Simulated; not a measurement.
Run report: SnHBrCl4, molecular dynamics (part 1 of 4)

- system: SnHBrCl4
- method: RKS B3LYP/def2-SVP

It belongs to a series of runs on one base structure; here: dynamics from the highest image of the converged band. Figures and captions count atoms from 1; the log counts them from 0 in places.

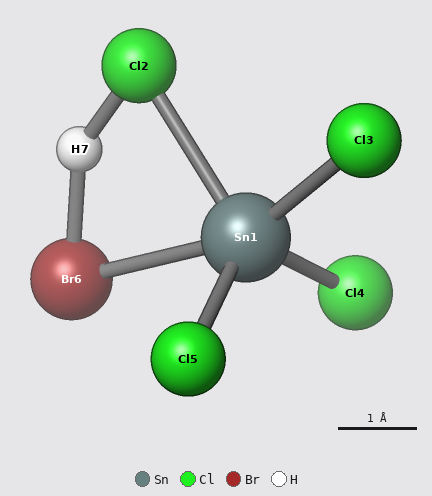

Figure 1. The structure as given in the input (ball-and-stick view, seen at a tilt; atoms are numbered from 1 in the order of the input). Sticks mark near contacts.

Input file
```yaml
crystal:
  periodic: [false, false, false]
  atoms:
    - { symbol: Sn, position_ang: [-0.328405, 0.0, -0.058178] }
    - { symbol: Cl, position_ang: [0.053688, -1.0e-06, 2.540975] }
    - { symbol: Cl, position_ang: [2.023126, 0.0, -0.309429] }
    - { symbol: Cl, position_ang: [-0.872465, 2.027347, -1.116691] }
    - { symbol: Cl, position_ang: [-0.872464, -2.027347, -1.116691] }
    - { symbol: Br, position_ang: [-2.81544, 0.0, 1.238295] }
    - { symbol: H, position_ang: [-1.468041, 1.0e-06, 2.350318] }
basis:
  gaussian: { orbitals: def2-SVP }
hamiltonian:
  xc: b3lyp
md:
  timestep: 0.5
  n_steps: 200
  ensemble: nve
  temperature: 100.0
  initial_velocities: maxwell_boltzmann
  seed: 6505
```

Launch command:
```bash
dft run input.yaml --threads 4 --pin off --max-ram 5120MiB --backend cpu --events-out ev --progress --plain --runs-dir out
```

What the program printed
```
Engine: dft, aarch64-unknown-linux-gnu
Functional definition: B3LYP
  parameter a0 = 0.2
  parameter ax = 0.72
  parameter ac = 0.81
  exchange = (1 - a0 - ax)*slater_x + ax*b88_x + a0*exact_x
  correlation = (1 - ac)*vwn_rpa_c + ac*lyp_c
1428 factors; integrals over basis functions are off by at most 2.9e-4 eV
mean field evaluation 1: about -125966.5173 eV, gradient 2.6e1 eV
mean field evaluation 2: about -125963.8321 eV, gradient 4.1e1 eV
mean field evaluation 4: about -125968.4518 eV, gradient 8.3e-1 eV
mean field evaluation 8: about -125968.4937 eV, gradient 2.5e-2 eV
mean field evaluation 16: about -125968.4937 eV, gradient 4.1e-5 eV
mean field -125968.49371884 eV, -4629.2567596558 hartree, gradient 4.1e-5 eV, S^2 0.000000; 0 other end points of the search recorded, 0 dependent functions left out
the calculation of the forces begins
reference -125968.49399708 eV, -4629.2567698809 hartree; 63, 63 occupied and 72, 72 virtual orbitals, 1428 factors
md step     0: t =     0.00 fs  T =   100.0 K  F+E_penalty+E_count = -125968.49371884 eV  E_kin = 0.064630 eV  conserved = -125968.42908884 eV  (29 SCF iters)
these checks for a lower state are left out or cut short: starts, cluster_reference, orbital_swaps, neighbouring_geometries, increment
1428 factors; integrals over basis functions are off by at most 3.0e-4 eV
mean field -125968.49368659 eV, -4629.2567584704 hartree, gradient 2.0e-5 eV, S^2 0.000000; 0 other end points of the search recorded, 0 dependent functions left out
the calculation of the forces begins
reference -125968.49396483 eV, -4629.2567686957 hartree; 63, 63 occupied and 72, 72 virtual orbitals, 1428 factors
md step     1: t =     0.50 fs  T =   100.0 K  F+E_penalty+E_count = -125968.49368659 eV  E_kin = 0.064598 eV  conserved = -125968.42908881 eV  (26 SCF iters)
[... from here on the SCF iterations and repeated set-up lines of each step are left out, up to the last step ...]
md step     2: t =     1.00 fs  T =    99.9 K  F+E_penalty+E_count = -125968.49365889 eV  E_kin = 0.064570 eV  conserved = -125968.42908875 eV  (26 SCF iters)
md step     3: t =     1.50 fs  T =    99.9 K  F+E_penalty+E_count = -125968.49363678 eV  E_kin = 0.064548 eV  conserved = -125968.42908866 eV  (26 SCF iters)
md step     4: t =     2.00 fs  T =    99.9 K  F+E_penalty+E_count = -125968.49362191 eV  E_kin = 0.064533 eV  conserved = -125968.42908854 eV  (26 SCF iters)
md step     5: t =     2.50 fs  T =    99.8 K  F+E_penalty+E_count = -125968.49361647 eV  E_kin = 0.064528 eV  conserved = -125968.42908838 eV  (26 SCF iters)
md step     6: t =     3.00 fs  T =    99.9 K  F+E_penalty+E_count = -125968.49362320 eV  E_kin = 0.064535 eV  conserved = -125968.42908818 eV  (27 SCF iters)
md step     7: t =     3.50 fs  T =    99.9 K  F+E_penalty+E_count = -125968.49364519 eV  E_kin = 0.064557 eV  conserved = -125968.42908780 eV  (26 SCF iters)
md step     8: t =     4.00 fs  T =   100.0 K  F+E_penalty+E_count = -125968.49368645 eV  E_kin = 0.064599 eV  conserved = -125968.42908757 eV  (25 SCF iters)
md step     9: t =     4.50 fs  T =   100.1 K  F+E_penalty+E_count = -125968.49375083 eV  E_kin = 0.064664 eV  conserved = -125968.42908732 eV  (25 SCF iters)
md step    10: t =     5.00 fs  T =   100.2 K  F+E_penalty+E_count = -125968.49384267 eV  E_kin = 0.064756 eV  conserved = -125968.42908706 eV  (25 SCF iters)
md step    11: t =     5.50 fs  T =   100.4 K  F+E_penalty+E_count = -125968.49396644 eV  E_kin = 0.064880 eV  conserved = -125968.42908676 eV  (26 SCF iters)
md step    12: t =     6.00 fs  T =   100.6 K  F+E_penalty+E_count = -125968.49412691 eV  E_kin = 0.065040 eV  conserved = -125968.42908658 eV  (26 SCF iters)
md step    13: t =     6.50 fs  T =   100.9 K  F+E_penalty+E_count = -125968.49432854 eV  E_kin = 0.065242 eV  conserved = -125968.42908632 eV  (26 SCF iters)
md step    14: t =     7.00 fs  T =   101.3 K  F+E_penalty+E_count = -125968.49457599 eV  E_kin = 0.065490 eV  conserved = -125968.42908608 eV  (26 SCF iters)
md step    15: t =     7.50 fs  T =   101.8 K  F+E_penalty+E_count = -125968.49487372 eV  E_kin = 0.065788 eV  conserved = -125968.42908585 eV  (26 SCF iters)
md step    16: t =     8.00 fs  T =   102.3 K  F+E_penalty+E_count = -125968.49522597 eV  E_kin = 0.066140 eV  conserved = -125968.42908565 eV  (26 SCF iters)
md step    17: t =     8.50 fs  T =   103.0 K  F+E_penalty+E_count = -125968.49563667 eV  E_kin = 0.066551 eV  conserved = -125968.42908548 eV  (26 SCF iters)
md step    18: t =     9.00 fs  T =   103.7 K  F+E_penalty+E_count = -125968.49610938 eV  E_kin = 0.067024 eV  conserved = -125968.42908534 eV  (26 SCF iters)
md step    19: t =     9.50 fs  T =   104.5 K  F+E_penalty+E_count = -125968.49664726 eV  E_kin = 0.067562 eV  conserved = -125968.42908528 eV  (26 SCF iters)
md step    20: t =    10.00 fs  T =   105.5 K  F+E_penalty+E_count = -125968.49725281 eV  E_kin = 0.068168 eV  conserved = -125968.42908522 eV  (26 SCF iters)
md step    21: t =    10.50 fs  T =   106.5 K  F+E_penalty+E_count = -125968.49792800 eV  E_kin = 0.068843 eV  conserved = -125968.42908523 eV  (26 SCF iters)
md step    22: t =    11.00 fs  T =   107.7 K  F+E_penalty+E_count = -125968.49867378 eV  E_kin = 0.069589 eV  conserved = -125968.42908505 eV  (28 SCF iters)
md step    23: t =    11.50 fs  T =   108.9 K  F+E_penalty+E_count = -125968.49949103 eV  E_kin = 0.070406 eV  conserved = -125968.42908519 eV  (26 SCF iters)
md step    24: t =    12.00 fs  T =   110.3 K  F+E_penalty+E_count = -125968.50037895 eV  E_kin = 0.071294 eV  conserved = -125968.42908541 eV  (26 SCF iters)
md step    25: t =    12.50 fs  T =   111.8 K  F+E_penalty+E_count = -125968.50133561 eV  E_kin = 0.072250 eV  conserved = -125968.42908541 eV  (26 SCF iters)
md step    26: t =    13.00 fs  T =   113.4 K  F+E_penalty+E_count = -125968.50235891 eV  E_kin = 0.073273 eV  conserved = -125968.42908587 eV  (26 SCF iters)
md step    27: t =    13.50 fs  T =   115.1 K  F+E_penalty+E_count = -125968.50344438 eV  E_kin = 0.074358 eV  conserved = -125968.42908638 eV  (26 SCF iters)
md step    28: t =    14.00 fs  T =   116.8 K  F+E_penalty+E_count = -125968.50458676 eV  E_kin = 0.075500 eV  conserved = -125968.42908698 eV  (26 SCF iters)
md step    29: t =    14.50 fs  T =   118.7 K  F+E_penalty+E_count = -125968.50577951 eV  E_kin = 0.076692 eV  conserved = -125968.42908769 eV  (26 SCF iters)
md step    30: t =    15.00 fs  T =   120.6 K  F+E_penalty+E_count = -125968.50701455 eV  E_kin = 0.077926 eV  conserved = -125968.42908811 eV  (26 SCF iters)
md step    31: t =    15.50 fs  T =   122.5 K  F+E_penalty+E_count = -125968.50828397 eV  E_kin = 0.079195 eV  conserved = -125968.42908894 eV  (26 SCF iters)
md step    32: t =    16.00 fs  T =   124.5 K  F+E_penalty+E_count = -125968.50957809 eV  E_kin = 0.080489 eV  conserved = -125968.42908952 eV  (26 SCF iters)
md step    33: t =    16.50 fs  T =   126.6 K  F+E_penalty+E_count = -125968.51088835 eV  E_kin = 0.081798 eV  conserved = -125968.42909032 eV  (25 SCF iters)
md step    34: t =    17.00 fs  T =   128.6 K  F+E_penalty+E_count = -125968.51220622 eV  E_kin = 0.083115 eV  conserved = -125968.42909104 eV  (26 SCF iters)
md step    35: t =    17.50 fs  T =   130.6 K  F+E_penalty+E_count = -125968.51352494 eV  E_kin = 0.084433 eV  conserved = -125968.42909160 eV  (25 SCF iters)
md step    36: t =    18.00 fs  T =   132.7 K  F+E_penalty+E_count = -125968.51484006 eV  E_kin = 0.085748 eV  conserved = -125968.42909175 eV  (26 SCF iters)
md step    37: t =    18.50 fs  T =   134.7 K  F+E_penalty+E_count = -125968.51615111 eV  E_kin = 0.087059 eV  conserved = -125968.42909183 eV  (26 SCF iters)
md step    38: t =    19.00 fs  T =   136.7 K  F+E_penalty+E_count = -125968.51746116 eV  E_kin = 0.088370 eV  conserved = -125968.42909163 eV  (26 SCF iters)
md step    39: t =    19.50 fs  T =   138.8 K  F+E_penalty+E_count = -125968.51877782 eV  E_kin = 0.089687 eV  conserved = -125968.42909107 eV  (26 SCF iters)
md step    40: t =    20.00 fs  T =   140.8 K  F+E_penalty+E_count = -125968.52011321 eV  E_kin = 0.091023 eV  conserved = -125968.42909024 eV  (26 SCF iters)
md step    41: t =    20.50 fs  T =   143.0 K  F+E_penalty+E_count = -125968.52148314 eV  E_kin = 0.092394 eV  conserved = -125968.42908921 eV  (25 SCF iters)
md step    42: t =    21.00 fs  T =   145.2 K  F+E_penalty+E_count = -125968.52290575 eV  E_kin = 0.093818 eV  conserved = -125968.42908811 eV  (26 SCF iters)
md step    43: t =    21.50 fs  T =   147.5 K  F+E_penalty+E_count = -125968.52439966 eV  E_kin = 0.095313 eV  conserved = -125968.42908708 eV  (26 SCF iters)
md step    44: t =    22.00 fs  T =   149.9 K  F+E_penalty+E_count = -125968.52598157 eV  E_kin = 0.096895 eV  conserved = -125968.42908633 eV  (28 SCF iters)
md step    45: t =    22.50 fs  T =   152.5 K  F+E_penalty+E_count = -125968.52766375 eV  E_kin = 0.098578 eV  conserved = -125968.42908593 eV  (26 SCF iters)
md step    46: t =    23.00 fs  T =   155.3 K  F+E_penalty+E_count = -125968.52945189 eV  E_kin = 0.100366 eV  conserved = -125968.42908585 eV  (25 SCF iters)
md step    47: t =    23.50 fs  T =   158.2 K  F+E_penalty+E_count = -125968.53134417 eV  E_kin = 0.102258 eV  conserved = -125968.42908646 eV  (25 SCF iters)
md step    48: t =    24.00 fs  T =   161.3 K  F+E_penalty+E_count = -125968.53332992 eV  E_kin = 0.104242 eV  conserved = -125968.42908754 eV  (25 SCF iters)
md step    49: t =    24.50 fs  T =   164.5 K  F+E_penalty+E_count = -125968.53539123 eV  E_kin = 0.106302 eV  conserved = -125968.42908895 eV  (25 SCF iters)
md step    50: t =    25.00 fs  T =   167.7 K  F+E_penalty+E_count = -125968.53750501 eV  E_kin = 0.108415 eV  conserved = -125968.42909046 eV  (24 SCF iters)
md step    51: t =    25.50 fs  T =   171.1 K  F+E_penalty+E_count = -125968.53964627 eV  E_kin = 0.110554 eV  conserved = -125968.42909191 eV  (25 SCF iters)
md step    52: t =    26.00 fs  T =   174.4 K  F+E_penalty+E_count = -125968.54179200 eV  E_kin = 0.112699 eV  conserved = -125968.42909310 eV  (25 SCF iters)
md step    53: t =    26.50 fs  T =   177.7 K  F+E_penalty+E_count = -125968.54392479 eV  E_kin = 0.114831 eV  conserved = -125968.42909362 eV  (25 SCF iters)
md step    54: t =    27.00 fs  T =   180.9 K  F+E_penalty+E_count = -125968.54603678 eV  E_kin = 0.116943 eV  conserved = -125968.42909340 eV  (25 SCF iters)
md step    55: t =    27.50 fs  T =   184.2 K  F+E_penalty+E_count = -125968.54813164 eV  E_kin = 0.119039 eV  conserved = -125968.42909245 eV  (25 SCF iters)
md step    56: t =    28.00 fs  T =   187.4 K  F+E_penalty+E_count = -125968.55022526 eV  E_kin = 0.121135 eV  conserved = -125968.42909074 eV  (25 SCF iters)
md step    57: t =    28.50 fs  T =   190.7 K  F+E_penalty+E_count = -125968.55234551 eV  E_kin = 0.123257 eV  conserved = -125968.42908878 eV  (25 SCF iters)
md step    58: t =    29.00 fs  T =   194.1 K  F+E_penalty+E_count = -125968.55452832 eV  E_kin = 0.125442 eV  conserved = -125968.42908614 eV  (26 SCF iters)
md step    59: t =    29.50 fs  T =   197.6 K  F+E_penalty+E_count = -125968.55681598 eV  E_kin = 0.127733 eV  conserved = -125968.42908346 eV  (25 SCF iters)
md step    60: t =    30.00 fs  T =   201.4 K  F+E_penalty+E_count = -125968.55925104 eV  E_kin = 0.130170 eV  conserved = -125968.42908109 eV  (25 SCF iters)
md step    61: t =    30.50 fs  T =   205.5 K  F+E_penalty+E_count = -125968.56187153 eV  E_kin = 0.132792 eV  conserved = -125968.42907928 eV  (25 SCF iters)
md step    62: t =    31.00 fs  T =   209.9 K  F+E_penalty+E_count = -125968.56470612 eV  E_kin = 0.135628 eV  conserved = -125968.42907832 eV  (25 SCF iters)
md step    63: t =    31.50 fs  T =   214.6 K  F+E_penalty+E_count = -125968.56777003 eV  E_kin = 0.138692 eV  conserved = -125968.42907840 eV  (25 SCF iters)
md step    64: t =    32.00 fs  T =   219.7 K  F+E_penalty+E_count = -125968.57106234 eV  E_kin = 0.141983 eV  conserved = -125968.42907957 eV  (25 SCF iters)
md step    65: t =    32.50 fs  T =   225.1 K  F+E_penalty+E_count = -125968.57456536 eV  E_kin = 0.145484 eV  conserved = -125968.42908185 eV  (25 SCF iters)
md step    66: t =    33.00 fs  T =   230.8 K  F+E_penalty+E_count = -125968.57824561 eV  E_kin = 0.149161 eV  conserved = -125968.42908478 eV  (25 SCF iters)
md step    67: t =    33.50 fs  T =   236.7 K  F+E_penalty+E_count = -125968.58205840 eV  E_kin = 0.152970 eV  conserved = -125968.42908811 eV  (28 SCF iters)
md step    68: t =    34.00 fs  T =   242.7 K  F+E_penalty+E_count = -125968.58595320 eV  E_kin = 0.156862 eV  conserved = -125968.42909123 eV  (25 SCF iters)
md step    69: t =    34.50 fs  T =   248.8 K  F+E_penalty+E_count = -125968.58988182 eV  E_kin = 0.160788 eV  conserved = -125968.42909387 eV  (25 SCF iters)
md step    70: t =    35.00 fs  T =   254.9 K  F+E_penalty+E_count = -125968.59380584 eV  E_kin = 0.164710 eV  conserved = -125968.42909541 eV  (25 SCF iters)
md step    71: t =    35.50 fs  T =   260.9 K  F+E_penalty+E_count = -125968.59771104 eV  E_kin = 0.168609 eV  conserved = -125968.42910193 eV  (25 SCF iters)
md step    72: t =    36.00 fs  T =   266.9 K  F+E_penalty+E_count = -125968.60158664 eV  E_kin = 0.172486 eV  conserved = -125968.42910048 eV  (25 SCF iters)
md step    73: t =    36.50 fs  T =   272.9 K  F+E_penalty+E_count = -125968.60546533 eV  E_kin = 0.176368 eV  conserved = -125968.42909756 eV  (25 SCF iters)
md step    74: t =    37.00 fs  T =   279.0 K  F+E_penalty+E_count = -125968.60939477 eV  E_kin = 0.180301 eV  conserved = -125968.42909385 eV  (26 SCF iters)
md step    75: t =    37.50 fs  T =   285.2 K  F+E_penalty+E_count = -125968.61343570 eV  E_kin = 0.184346 eV  conserved = -125968.42908998 eV  (26 SCF iters)
md step    76: t =    38.00 fs  T =   291.8 K  F+E_penalty+E_count = -125968.61765075 eV  E_kin = 0.188564 eV  conserved = -125968.42908678 eV  (26 SCF iters)
md step    77: t =    38.50 fs  T =   298.6 K  F+E_penalty+E_count = -125968.62209133 eV  E_kin = 0.193006 eV  conserved = -125968.42908501 eV  (26 SCF iters)
md step    78: t =    39.00 fs  T =   305.9 K  F+E_penalty+E_count = -125968.62678576 eV  E_kin = 0.197701 eV  conserved = -125968.42908508 eV  (25 SCF iters)
md step    79: t =    39.50 fs  T =   313.5 K  F+E_penalty+E_count = -125968.63173188 eV  E_kin = 0.202645 eV  conserved = -125968.42908729 eV  (24 SCF iters)
md step    80: t =    40.00 fs  T =   321.5 K  F+E_penalty+E_count = -125968.63689493 eV  E_kin = 0.207804 eV  conserved = -125968.42909124 eV  (25 SCF iters)
md step    81: t =    40.50 fs  T =   329.7 K  F+E_penalty+E_count = -125968.64221289 eV  E_kin = 0.213117 eV  conserved = -125968.42909623 eV  (25 SCF iters)
md step    82: t =    41.00 fs  T =   338.1 K  F+E_penalty+E_count = -125968.64760720 eV  E_kin = 0.218506 eV  conserved = -125968.42910137 eV  (25 SCF iters)
md step    83: t =    41.50 fs  T =   346.4 K  F+E_penalty+E_count = -125968.65299685 eV  E_kin = 0.223891 eV  conserved = -125968.42910575 eV  (25 SCF iters)
md step    84: t =    42.00 fs  T =   354.6 K  F+E_penalty+E_count = -125968.65831255 eV  E_kin = 0.229204 eV  conserved = -125968.42910859 eV  (25 SCF iters)
md step    85: t =    42.50 fs  T =   362.7 K  F+E_penalty+E_count = -125968.66350863 eV  E_kin = 0.234399 eV  conserved = -125968.42910956 eV  (25 SCF iters)
md step    86: t =    43.00 fs  T =   370.5 K  F+E_penalty+E_count = -125968.66856936 eV  E_kin = 0.239461 eV  conserved = -125968.42910859 eV  (25 SCF iters)
md step    87: t =    43.50 fs  T =   378.2 K  F+E_penalty+E_count = -125968.67351005 eV  E_kin = 0.244404 eV  conserved = -125968.42910593 eV  (25 SCF iters)
md step    88: t =    44.00 fs  T =   385.7 K  F+E_penalty+E_count = -125968.67837229 eV  E_kin = 0.249270 eV  conserved = -125968.42910221 eV  (25 SCF iters)
md step    89: t =    44.50 fs  T =   393.2 K  F+E_penalty+E_count = -125968.68321478 eV  E_kin = 0.254117 eV  conserved = -125968.42909818 eV  (25 SCF iters)
md step    90: t =    45.00 fs  T =   400.8 K  F+E_penalty+E_count = -125968.68810151 eV  E_kin = 0.259007 eV  conserved = -125968.42909456 eV  (27 SCF iters)
md step    91: t =    45.50 fs  T =   408.5 K  F+E_penalty+E_count = -125968.69308969 eV  E_kin = 0.263998 eV  conserved = -125968.42909210 eV  (24 SCF iters)
md step    92: t =    46.00 fs  T =   416.4 K  F+E_penalty+E_count = -125968.69821855 eV  E_kin = 0.269127 eV  conserved = -125968.42909127 eV  (26 SCF iters)
md step    93: t =    46.50 fs  T =   424.6 K  F+E_penalty+E_count = -125968.70350140 eV  E_kin = 0.274409 eV  conserved = -125968.42909226 eV  (26 SCF iters)
md step    94: t =    47.00 fs  T =   433.0 K  F+E_penalty+E_count = -125968.70892227 eV  E_kin = 0.279827 eV  conserved = -125968.42909551 eV  (26 SCF iters)
md step    95: t =    47.50 fs  T =   441.5 K  F+E_penalty+E_count = -125968.71443506 eV  E_kin = 0.285335 eV  conserved = -125968.42909995 eV  (25 SCF iters)
md step    96: t =    48.00 fs  T =   450.0 K  F+E_penalty+E_count = -125968.71997126 eV  E_kin = 0.290866 eV  conserved = -125968.42910505 eV  (25 SCF iters)
md step    97: t =    48.50 fs  T =   458.5 K  F+E_penalty+E_count = -125968.72544955 eV  E_kin = 0.296339 eV  conserved = -125968.42911035 eV  (25 SCF iters)
md step    98: t =    49.00 fs  T =   466.8 K  F+E_penalty+E_count = -125968.73078815 eV  E_kin = 0.301673 eV  conserved = -125968.42911478 eV  (25 SCF iters)
md step    99: t =    49.50 fs  T =   474.7 K  F+E_penalty+E_count = -125968.73591991 eV  E_kin = 0.306802 eV  conserved = -125968.42911757 eV  (25 SCF iters)
md step   100: t =    50.00 fs  T =   482.3 K  F+E_penalty+E_count = -125968.74080484 eV  E_kin = 0.311687 eV  conserved = -125968.42911803 eV  (25 SCF iters)
md step   101: t =    50.50 fs  T =   489.4 K  F+E_penalty+E_count = -125968.74543914 eV  E_kin = 0.316323 eV  conserved = -125968.42911606 eV  (24 SCF iters)
md step   102: t =    51.00 fs  T =   496.3 K  F+E_penalty+E_count = -125968.74985719 eV  E_kin = 0.320745 eV  conserved = -125968.42911201 eV  (25 SCF iters)
md step   103: t =    51.50 fs  T =   502.9 K  F+E_penalty+E_count = -125968.75412576 eV  E_kin = 0.325019 eV  conserved = -125968.42910682 eV  (25 SCF iters)
md step   104: t =    52.00 fs  T =   509.4 K  F+E_penalty+E_count = -125968.75833023 eV  E_kin = 0.329229 eV  conserved = -125968.42910161 eV  (25 SCF iters)
md step   105: t =    52.50 fs  T =   515.9 K  F+E_penalty+E_count = -125968.76255604 eV  E_kin = 0.333458 eV  conserved = -125968.42909765 eV  (26 SCF iters)
md step   106: t =    53.00 fs  T =   522.6 K  F+E_penalty+E_count = -125968.76686843 eV  E_kin = 0.337773 eV  conserved = -125968.42909586 eV  (26 SCF iters)
md step   107: t =    53.50 fs  T =   529.5 K  F+E_penalty+E_count = -125968.77129662 eV  E_kin = 0.342200 eV  conserved = -125968.42909699 eV  (25 SCF iters)
```

Cost: the B3LYP/def2-SVP dynamics run behind this (7 atoms in its input) took 19 min on 4 threads of Arm Neoverse N1, with a peak memory of 0.46 GiB. The host was shared, and the program was a development build.
